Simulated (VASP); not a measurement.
# Co: formation energy of interstitial C, part 4 of 4

Aim: the formation energy and local structure of interstitial C in Co.

VASP 6.6.1, plane waves and PAW; the level of theory is named at each step.

Still holding for the runs below: The magnetic state follows from one typed start and may not be the lowest.

So far. Step 5 (Reference C): The run ended after 3 ionic steps, 0.007 eV below its first step, once forces and stress met EDIFFG = -0.02. Step 5 (Reference C): Energy at zero smearing: -19.26447 eV.

### 6. Relaxing the defect

This step: PBEsol, spin-polarised from a ferromagnetic start; plane waves and PAW (Co, C) (VASP 6.6.1).

System of this step: Co36C. The cell holds 37 atoms: 36 Co and 1 C. Cell: a = 7.360 Å, b = 7.360 Å, c = 7.919 Å, α = 90.0°, β = 90.0°, γ = 120.0°. It derives from Co. Nearest the centre at fractional (0.222, 0.111, 0.125): C37 at 0.00 Å, Co1 at 1.73 Å, Co19 at 1.73 Å, Co23 at 1.73 Å, Co7 at 1.73 Å, Co9 at 1.73 Å, Co25 at 1.73 Å, Co35 at 3.00 Å.

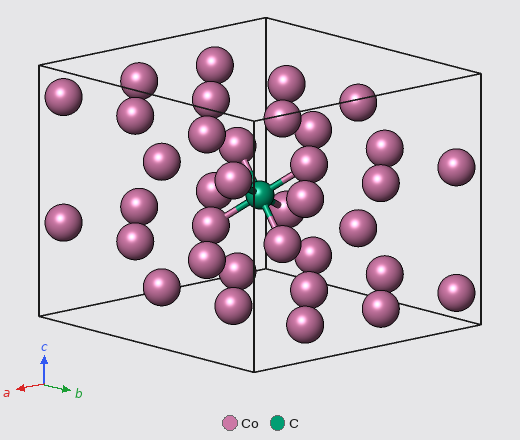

The cell of this step (cobalt pink, carbon teal).

The host is treated as a metal, since its gap is under 0.3 eV or closed. The run keeps 12 symmetry operations, which cuts the number of k-points but bars distortions that break them. The atoms relax at the host's fixed cell.

Input file INCAR:

```
SYSTEM = Co36C
PREC = Normal
ENCUT = 400
EDIFF = 1E-05
NELM = 120
ISMEAR = 1
SIGMA = 0.2
LREAL = Auto
ALGO = Fast
GGA = PS
NBANDS = 234
ISPIN = 2
MAGMOM = 2 2 2 2 2 2 2 2 2 2 2 2 2 2 2 2 2 2 2 2 2 2 2 2 2 2 2 2 2 2 2 2 2 2 2 2 0
LASPH = .TRUE.
LMAXMIX = 4
LORBIT = 11
LWAVE = .FALSE.
LCHARG = .TRUE.
KPAR = 4
NCORE = 2
IBRION = 2
NSW = 50
ISIF = 2
EDIFFG = -0.03
POTIM = 0.4
MAXMIX = 40
ISYM = 2
```

Input file POSCAR:

```
Co36C
1.0
    7.3596237459      0.0000000000      0.0000000000
   -3.6798118728      6.3736211262      0.0000000000
    0.0000000000      0.0000000000      7.9186530020
Co C
36 1
Direct
    0.0000000000      0.0000000000      0.0000000000
    0.0000000000      0.0000000000      0.5000000000
    0.0000000000      0.3333333300      0.0000000000
    0.0000000000      0.3333333300      0.5000000000
    0.0000000000      0.6666666700      0.0000000000
    0.0000000000      0.6666666700      0.5000000000
    0.3333333300      0.0000000000      0.0000000000
    0.3333333300      0.0000000000      0.5000000000
    0.3333333300      0.3333333300      0.0000000000
    0.3333333300      0.3333333300      0.5000000000
    0.3333333300      0.6666666700      0.0000000000
    0.3333333300      0.6666666700      0.5000000000
    0.6666666700      0.0000000000      0.0000000000
    0.6666666700      0.0000000000      0.5000000000
    0.6666666700      0.3333333300      0.0000000000
    0.6666666700      0.3333333300      0.5000000000
    0.6666666700      0.6666666700      0.0000000000
    0.6666666700      0.6666666700      0.5000000000
    0.1111111100      0.2222222200      0.2500000000
    0.1111111100      0.2222222200      0.7500000000
    0.1111111100      0.5555555600      0.2500000000
    0.1111111100      0.5555555600      0.7500000000
    0.1111111100      0.8888888900      0.2500000000
    0.1111111100      0.8888888900      0.7500000000
    0.4444444400      0.2222222200      0.2500000000
    0.4444444400      0.2222222200      0.7500000000
    0.4444444400      0.5555555600      0.2500000000
    0.4444444400      0.5555555600      0.7500000000
    0.4444444400      0.8888888900      0.2500000000
    0.4444444400      0.8888888900      0.7500000000
    0.7777777800      0.2222222200      0.2500000000
    0.7777777800      0.2222222200      0.7500000000
    0.7777777800      0.5555555600      0.2500000000
    0.7777777800      0.5555555600      0.7500000000
    0.7777777800      0.8888888900      0.2500000000
    0.7777777800      0.8888888900      0.7500000000
    0.2222222200      0.1111111100      0.1250000000
```

Input file KPOINTS:

```
Automatic mesh
0
Gamma
5 5 4
0 0 0
```

The projector-augmented-wave data sets are Co and C (PBE family, release 64).

Started as:

```
$ mpirun -np 8 vasp_std
```

The program printed:

```text
[banner, memory and clock lines left out]
running    8 mpi-ranks, on    1 nodes
 distrk:  each k-point on    2 cores,    4 groups
 distr:  one band on    2 cores,    1 groups

 POSCAR found type information on POSCAR CoC
 POSCAR found :  2 types and      37 ions
 [... a notice as in an earlier step ...]

 LDA part: xc-table for (Slater+PW92), standard interpolation
 POSCAR, INCAR and KPOINTS ok, starting setup
 FFT: planning ... GRIDC
 FFT: planning ... GRID_SOFT
 FFT: planning ... GRID
 WAVECAR not read
 entering main loop
       N       E                     dE             d eps       ncg     rms          rms(c)
DAV:   1     0.263722783691E+04    0.26372E+04   -0.10798E+05 15912   0.161E+03
DAV:   2     0.283332260829E+02   -0.26089E+04   -0.24346E+04 15912   0.368E+02
DAV:   3    -0.311900591814E+03   -0.34023E+03   -0.26974E+03 15912   0.167E+02
DAV:   4    -0.333862672240E+03   -0.21962E+02   -0.21234E+02 17528   0.480E+01
DAV:   5    -0.334383833726E+03   -0.52116E+00   -0.52030E+00 20184   0.631E+00    0.780E+01
RMM:   6    -0.296117004324E+03    0.38267E+02   -0.36037E+02 15912   0.748E+01    0.392E+01
RMM:   7    -0.342161064575E+03   -0.46044E+02   -0.95447E+01 15912   0.375E+01    0.924E+01
RMM:   8    -0.307391973271E+03    0.34769E+02   -0.34611E+01 15912   0.232E+01    0.633E+01
RMM:   9    -0.287483963281E+03    0.19908E+02   -0.15199E+01 15912   0.147E+01    0.193E+01
RMM:  10    -0.294514496476E+03   -0.70305E+01   -0.91951E+00 15920   0.102E+01    0.418E+01
RMM:  11    -0.286616586716E+03    0.78979E+01   -0.53257E+00 15946   0.897E+00    0.730E+00
RMM:  12    -0.287082850963E+03   -0.46626E+00   -0.91867E-01 15980   0.286E+00    0.106E+01
RMM:  13    -0.286705155802E+03    0.37770E+00   -0.67902E-01 16060   0.296E+00    0.561E+00
RMM:  14    -0.286589084309E+03    0.11607E+00   -0.18645E-01 16270   0.151E+00    0.191E+00
RMM:  15    -0.286595480053E+03   -0.63957E-02   -0.46466E-02 16965   0.600E-01    0.127E+00
RMM:  16    -0.286603895531E+03   -0.84155E-02   -0.26616E-02 16079   0.555E-01    0.163E+00
RMM:  17    -0.286595537678E+03    0.83579E-02   -0.14257E-02 16112   0.430E-01    0.433E-01
RMM:  18    -0.286595688043E+03   -0.15036E-03   -0.58512E-03 20093   0.149E-01    0.263E-01
RMM:  19    -0.286595737926E+03   -0.49883E-04   -0.83823E-04 17503   0.715E-02    0.148E-01
RMM:  20    -0.286595735319E+03    0.26062E-05   -0.39745E-04 18946   0.489E-02    0.800E-02
RMM:  21    -0.286595754789E+03   -0.19470E-04   -0.14580E-04 17895   0.236E-02    0.422E-02
RMM:  22    -0.286595767849E+03   -0.13060E-04   -0.26665E-05 10962   0.146E-02    0.148E-02
RMM:  23    -0.286595769236E+03   -0.13869E-05   -0.98173E-06 10002   0.868E-03
   1 F= -.28659577E+03 E0= -.28659791E+03  d E =-.286596E+03  mag=    54.4446
 curvature:   0.00 expect dE= 0.000E+00 dE for cont linesearch  0.000E+00
 trial: gam= 0.00000 g(F)=  0.264E+01 g(S)=  0.000E+00 ort = 0.000E+00 (trialstep = 0.100E+01)
 search vector abs. value=  0.264E+01
 bond charge predicted
       N       E                     dE             d eps       ncg     rms          rms(c)
DAV:   1    -0.286127864558E+03    0.46790E+00   -0.42284E+02 16472   0.411E+01    0.134E+01
RMM:   2    -0.287473570482E+03   -0.13457E+01   -0.13360E+01 15912   0.144E+01    0.134E+01
RMM:   3    -0.287356561960E+03    0.11701E+00   -0.31388E+00 16554   0.540E+00    0.447E+00
RMM:   4    -0.287462296492E+03   -0.10573E+00   -0.13074E+00 20813   0.266E+00    0.355E+00
RMM:   5    -0.287419258678E+03    0.43038E-01   -0.42234E-02 16227   0.555E-01    0.229E+00
RMM:   6    -0.287384929475E+03    0.34329E-01   -0.39717E-02 16069   0.434E-01    0.101E+00
RMM:   7    -0.287381006144E+03    0.39233E-02   -0.18898E-02 16456   0.316E-01    0.493E-01
RMM:   8    -0.287381015826E+03   -0.96822E-05   -0.70898E-03 19485   0.200E-01    0.237E-01
RMM:   9    -0.287381012246E+03    0.35801E-05   -0.17021E-03 19390   0.851E-02    0.935E-02
RMM:  10    -0.287381046059E+03   -0.33813E-04   -0.40465E-04 18444   0.380E-02    0.442E-02
RMM:  11    -0.287381055460E+03   -0.94017E-05   -0.35776E-05 11612   0.144E-02
   2 F= -.28738106E+03 E0= -.28738439E+03  d E =-.785286E+00  mag=    54.5946
[... from here on, the cycles between the ionic steps are left out ...]
   3 F= -.28749183E+03 E0= -.28749446E+03  d E =-.896061E+00  mag=    54.5501
   4 F= -.28749186E+03 E0= -.28749452E+03  d E =-.896091E+00  mag=    54.5525
   5 F= -.28752661E+03 E0= -.28752914E+03  d E =-.347543E-01  mag=    54.5348
   6 F= -.28753310E+03 E0= -.28753552E+03  d E =-.412392E-01  mag=    54.5257
   7 F= -.28753529E+03 E0= -.28753778E+03  d E =-.218834E-02  mag=    54.5274
   8 F= -.28753557E+03 E0= -.28753809E+03  d E =-.246911E-02  mag=    54.5281
   9 F= -.28753635E+03 E0= -.28753895E+03  d E =-.777528E-03  mag=    54.5324
 trial-energy change:   -0.000778  1 .order   -0.000628   -0.001553    0.000296
 step:   1.0220(harm=  0.9666)  dis= 0.00236  next Energy=  -287.536362 (dE=-0.794E-03)
 bond charge predicted
       N       E                     dE             d eps       ncg     rms          rms(c)
DAV:   1    -0.287536319803E+03    0.28743E-04   -0.44181E-03 16488   0.130E-01    0.310E-02
RMM:   2    -0.287536330234E+03   -0.10431E-04   -0.62329E-05 15379   0.342E-02    0.926E-03
RMM:   3    -0.287536331623E+03   -0.13887E-05   -0.14577E-05  8164   0.107E-02
  10 F= -.28753633E+03 E0= -.28753892E+03  d E =-.763174E-03  mag=    54.5317
 curvature:  -0.59 expect dE=-0.149E-03 dE for cont linesearch -0.276E-04
 trial: gam= 0.07804 g(F)=  0.251E-03 g(S)=  0.000E+00 ort = 0.291E-03 (trialstep = 0.113E+01)
 search vector abs. value=  0.307E-03
 reached required accuracy - stopping structural energy minimisation
```

It took 23 min on 8 MPI ranks of AMD EPYC 7R43, shared host; peak memory 5 GiB.

Parts of OUTCAR (step 6):

```text
   k-points           NKPTS =     17   k-points in BZ     NKDIM =     17   number of bands    NBANDS=    234

   NELECT =     328.0000    total number of electrons

 E-fermi :  11.0273

 spin component 1
 k-point     1 :       0.0000    0.0000    0.0000
  band No.  band energies     occupation
    ...
    189      10.5168      1.00091
    190      10.5195      1.00097
    191      10.7458      1.03151
    192      10.8714      0.98450
    193      10.8714      0.98449
    194      11.0893      0.25091
    195      11.1574      0.05847
    196      11.1574      0.05847
    197      11.1691      0.03699
    198      11.1691      0.03699
    ...

 k-point     2 :       0.2000    0.0000    0.0000
  band No.  band energies     occupation
    ...
    190      10.7220      1.02647
    191      10.8850      0.96366
    192      10.8864      0.96141
    193      10.9257      0.87428
    194      11.0007      0.61119
    195      11.0453      0.42394
    196      11.2730     -0.03546
    197      11.4624     -0.00435
    198      11.5056     -0.00185
    199      11.6488     -0.00005
    ...

  Total        9.7280492      9.7280492      9.8837833      0.0000000      0.0000000     -0.0000000
  in kB       41.9607434     41.9607434     42.6324831      0.0000000      0.0000000     -0.0000000
  external PRESSURE =      42.1846566 kB  Pullay stress =       0.0000000 kB

 POSITION                                       TOTAL-FORCE (eV/Angst)
 -----------------------------------------------------------------------------------
      3.61594      6.33674      7.85639         0.013007      0.007509     -0.006048
      3.66808      6.36685      3.97189        -0.001695     -0.000979      0.012995
      6.11275      2.13624      7.91007        -0.001315      0.000759      0.013525
      6.11857      2.13288      3.97883        -0.003122      0.001802      0.002581
      4.90642      4.22568      7.91007        -0.000000     -0.001518      0.013525
      4.90642      4.23240      3.97883        -0.000000     -0.003605      0.002581
     -1.16273      6.33674      7.85639        -0.013007      0.007509     -0.006048
     -1.21487      6.36685      3.97189         0.001695     -0.000979      0.012995
      1.22660      2.19830      7.85639        -0.000000     -0.015019     -0.006048
      1.22660      2.13809      3.97189         0.000000      0.001957      0.012995
      0.00450      4.25168      0.00038         0.002220      0.001282      0.007222
     -0.00323      4.24721      3.95624        -0.003295     -0.001902     -0.019217
      1.22660      6.36843      0.00038        -0.000000     -0.002563      0.007222
      4.90642      0.00373      3.95624         0.000000      0.003804     -0.019217
      3.70008      2.13624      7.91007         0.001315      0.000759      0.013525
      3.69426      2.13288      3.97883         0.003122      0.001802      0.002581
      2.44871      4.25168      0.00038        -0.002220      0.001282      0.007222
      2.45644      4.24721      3.95624         0.003295     -0.001902     -0.019217
     -0.06387      1.45324      2.04192         0.013007     -0.007509      0.006048
     -0.01173      1.42313      5.92642        -0.001695      0.000979     -0.012995
     -1.23110      3.53830      1.97928        -0.002220     -0.001282     -0.007222
     -1.22337      3.54277      5.94207         0.003295      0.001902      0.019217
     -2.45321      5.59169      2.04192         0.000000      0.015019      0.006048
     -2.45321      5.65190      5.92642        -0.000000     -0.001957     -0.012995
[...]
-----------------------------------------------------------------------------------
    total drift:                                0.000009      0.000015      0.000000

  FREE ENERGIE OF THE ION-ELECTRON SYSTEM (eV)
  ---------------------------------------------------
  free  energy   TOTEN  =      -287.5363316225 eV

  energy  without entropy=     -287.5441092112  energy(sigma->0) =     -287.53892415

 magnetization (x)
# of ion       s       p       d       tot
------------------------------------------
    1       -0.013  -0.042   1.277   1.222
    2       -0.014  -0.049   1.652   1.589
    3       -0.013  -0.047   1.674   1.614
    4       -0.013  -0.052   1.636   1.571
    5       -0.013  -0.047   1.674   1.614
    6       -0.013  -0.052   1.636   1.571
    7       -0.013  -0.042   1.277   1.222
    8       -0.014  -0.049   1.652   1.589
    9       -0.013  -0.042   1.277   1.222
   10       -0.014  -0.049   1.652   1.589
   11       -0.013  -0.051   1.614   1.550
   12       -0.014  -0.051   1.644   1.579
   13       -0.013  -0.051   1.614   1.550
   14       -0.014  -0.051   1.644   1.579
   15       -0.013  -0.047   1.674   1.614
   16       -0.013  -0.052   1.636   1.571
   17       -0.013  -0.051   1.614   1.550
   18       -0.014  -0.051   1.644   1.579
   19       -0.013  -0.042   1.277   1.222
   20       -0.014  -0.049   1.652   1.589
   21       -0.013  -0.051   1.614   1.550
   22       -0.014  -0.051   1.644   1.579
   23       -0.013  -0.042   1.277   1.222
[...]
--------------------------------------------------
tot         -0.488  -1.816  56.980  54.676

[... 5 parts as in an earlier step ...]

[... 17 further parts left out ...]
```

The run keeps the 12 symmetry operations of its start, so it cannot find a distortion of lower symmetry.

Relaxation path:

```csv
step,energy less that of the first step (eV),largest force (eV/Å)
1,0.0000,3.3470
2,-0.7853,1.0406
3,-0.8961,0.3339
4,-0.8961,0.3406
5,-0.9308,0.1469
6,-0.9373,0.0621
7,-0.9395,0.0505
8,-0.9398,0.0591
9,-0.9406,0.0358
10,-0.9406,0.0196
```

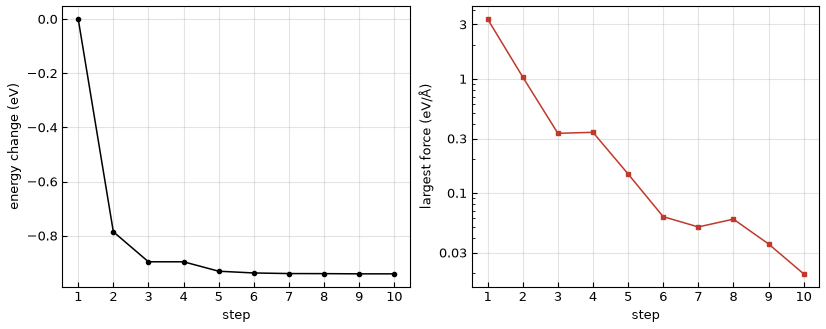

Energy and largest force along the relaxation.

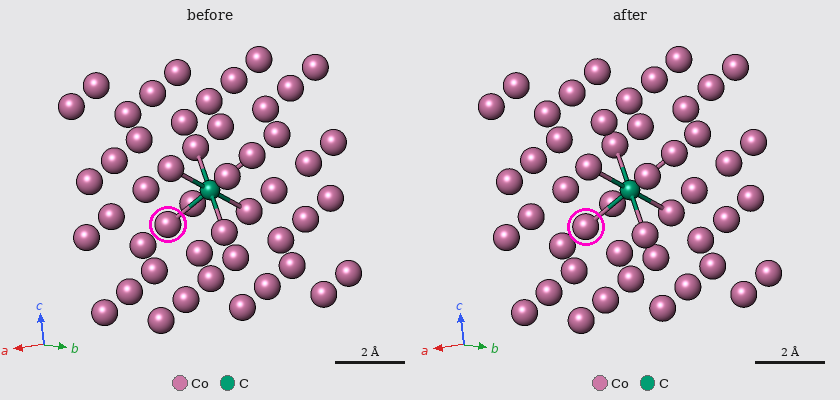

Before and after: the atoms that start within 5 Å of the centre. Co7, which moves most, is ringed if it is among them.

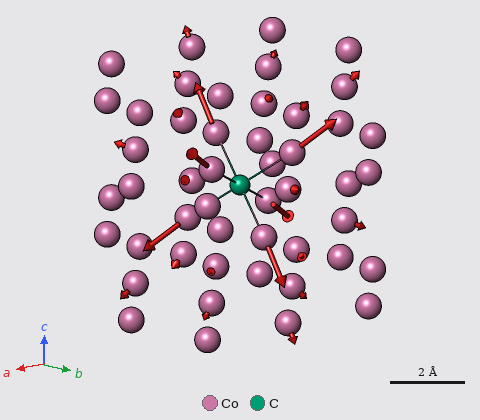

Displacements in the relaxation near the centre, exaggerated; the longest in the cell stands for 0.10 Å.

The atoms that moved most (Å):

```csv
atom,dx,dy,dz,length
Co7,0.064,-0.037,-0.062,0.097
Co19,-0.064,0.037,0.062,0.097
Co1,-0.064,-0.037,-0.062,0.097
Co25,0.064,0.037,0.062,0.097
Co9,0.000,0.074,-0.062,0.097
Co23,0.000,-0.074,0.062,0.097
Co16,0.014,0.008,0.020,0.026
Co36,-0.014,-0.008,-0.020,0.026
```

Final coordinates:

```
Co C
1.0
     7.35962    0.00000    0.00000
    -3.67981    6.37362    0.00000
     0.00000    0.00000    7.91865
Co C
36 1
Cartesian
  -0.0639 -0.0369 -0.0623
  -0.0117 -0.0068 3.9719
  -1.2469 2.1362 -0.0086
  -1.2411 2.1329 3.9788
  -2.4532 4.2257 -0.0086
  -2.4532 4.2324 3.9788
  2.5171 -0.0369 -0.0623
  2.4649 -0.0068 3.9719
  1.2266 2.1983 -0.0623
  1.2266 2.1381 3.9719
  0.0045 4.2517 0.0004
  -0.0032 4.2472 3.9562
  4.9064 -0.0052 0.0004
  4.9064 0.0037 3.9562
  3.7001 2.1362 -0.0086
  3.6943 2.1329 3.9788
  2.4487 4.2517 0.0004
  2.4564 4.2472 3.9562
  -0.0639 1.4532 2.0419
  -0.0117 1.4231 5.9264
  -1.2311 3.5383 1.9793
  -1.2234 3.5428 5.9421
  -2.4532 5.5917 2.0419
  -2.4532 5.6519 5.9264
  2.5171 1.4532 2.0419
  2.4649 1.4231 5.9264
  1.2266 3.5643 1.9882
  1.2266 3.5576 5.9195
  0.0203 5.6537 1.9882
  0.0144 5.6571 5.9195
  4.9064 1.4216 1.9793
  4.9064 1.4126 5.9421
  3.6843 3.5383 1.9793
  3.6766 3.5428 5.9421
  2.4329 5.6537 1.9882
  2.4388 5.6571 5.9195
  1.2266 0.7082 0.9898
```

This step gave:

* electronic steps: 79
* electrons: 328
* free energy (TOTEN): -287.5363 eV
* energy at zero smearing: -287.5389 eV
* Fermi energy: 11.03 eV
* moment of the cell, from the last line of the log: 54.53 μB
* metallic: yes

Spin moment in the PAW sphere by element, in μB:

```csv
element,atoms,mean,spread (r.m.s.),least,largest
Co,36,1.52,0.14,1.22,1.61
C,1,-0.08,0.00,-0.08,-0.08
```

The atoms nearest the centre:

```csv
atom,distance (Å),spin moment in the PAW sphere (μB)
C37,0.00,-0.08
Co1,1.82,1.22
Co23,1.82,1.22
Co19,1.82,1.22
Co9,1.82,1.22
Co7,1.82,1.22
Co25,1.82,1.22
Co35,3.03,1.61
Co3,3.03,1.61
Co5,3.03,1.61
Co29,3.03,1.61
Co27,3.03,1.61
Co15,3.03,1.61
Co2,3.31,1.59
```

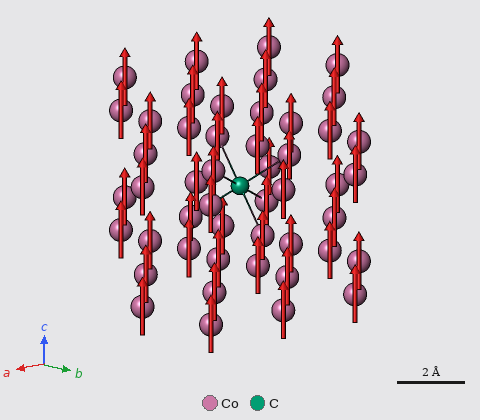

Spin moment in the PAW sphere as arrows, the longest 1.61 μB. Up and down stand for the sign. Atoms within 5 Å of the centre. Arrows give size and sign along the axis of quantisation, drawn up and down the page.

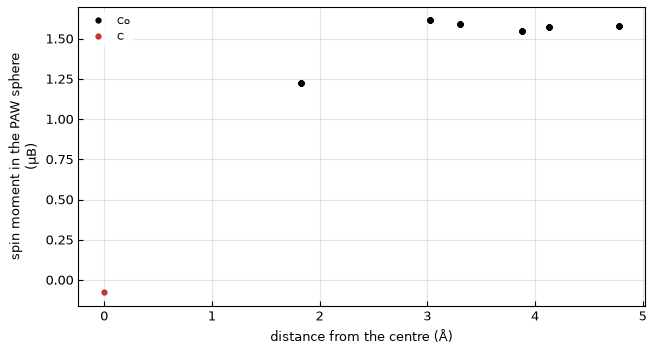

Spin moment in the PAW sphere against distance from the centre.

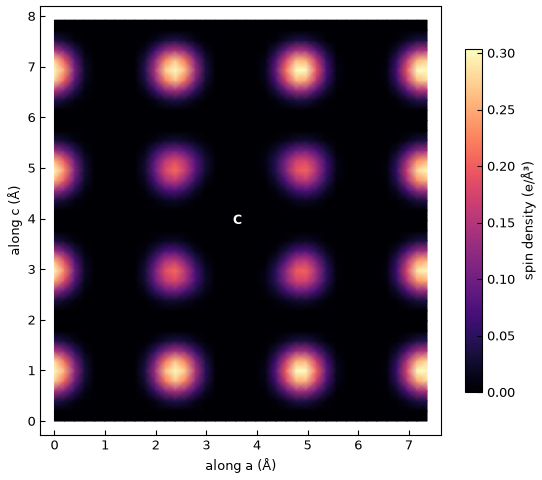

Spin density in the ac plane at fractional y = 0.111, through the centre, with atoms of C within 0.45 Å of it.

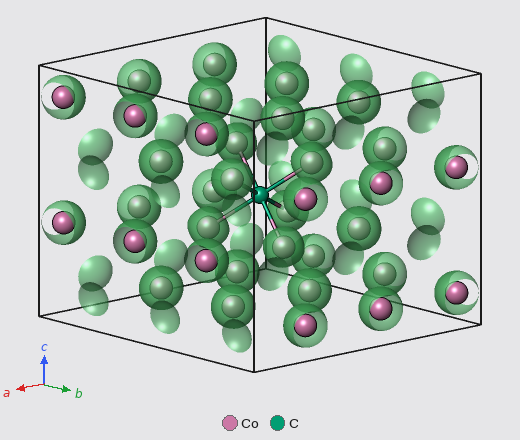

Surface of spin density = 0.49 e/Å³, which holds about 70 % of the integral of its size.

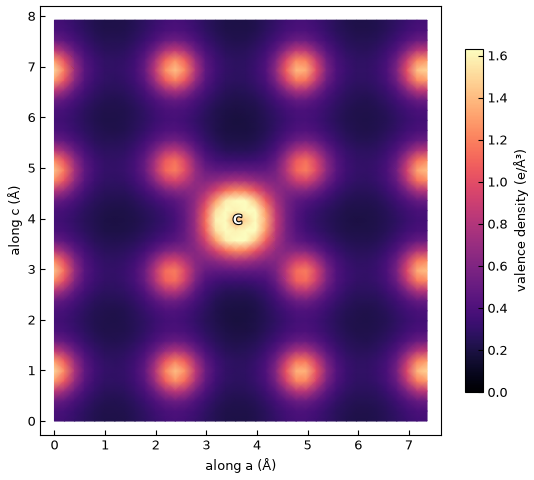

Valence density in the ac plane at fractional y = 0.111, through the centre, with atoms of C within 0.45 Å of it. It is the smooth field of the valence electrons, not physical close to the nuclei.

The run ended after 10 ionic steps, 0.941 eV below its first step, once the forces on the free atoms met EDIFFG = -0.03.

C is held at its start by the symmetry kept, and its nearest atoms are 6 Co at 1.82 Å.

### 7. Formation energies

This step: point defect, PBEsol; plane waves and PAW (VASP 6.6.1).

No new run; the numbers come from the runs before.

This step gave:

* formation energy of the neutral defect: 0.6777 eV

Formation energy:

```csv
formation energy (eV),largest move (Å)
0.6777,0.09652
```

The formation energy is the energy of the relaxed defect cell less that of the perfect cell, with each removed atom booked to its reference and each added atom taken from it.

References, in eV an atom: C -9.632 (crystal Fd-3m) and Co -7.738 (the host). They were run at the supercell's cutoff and functional, without U, and count both elements from their own phases.

### 8. Outcome

| Quantity | Value |
| --- | --- |
| formation energy at charge 0 | 0.678 eV |

Interstitial C costs 0.68 eV at the one site run, which need not be the lowest, with every exchanged atom at the energy of its element. C is held at its start by the symmetry kept, and its nearest atoms are 6 Co at 1.82 Å. With metallic smearing the value can move by tenths of an eV with the k mesh. The supercell of 36 atoms is small, so interactions between images remain.

[Lines on the potential files, build, host, timing and source positions are cut from VASP's logs without a mark.]

[Logs are printed without paths, hosts, clocks, repeated set-up lines and the standing remarks that a program may print on its own settings, such as how far it seeks lower states.]

[Hosts, paths, dates, database ids (printed as entryN), source tags and the programs' standing remarks are cut or masked in the printed files.]

[Runs that stopped without an error message from VASP are left out.]

[In band tables of VASP the shares of atoms and orbitals are scaled to a sum of 1 inside the atoms' spheres.]
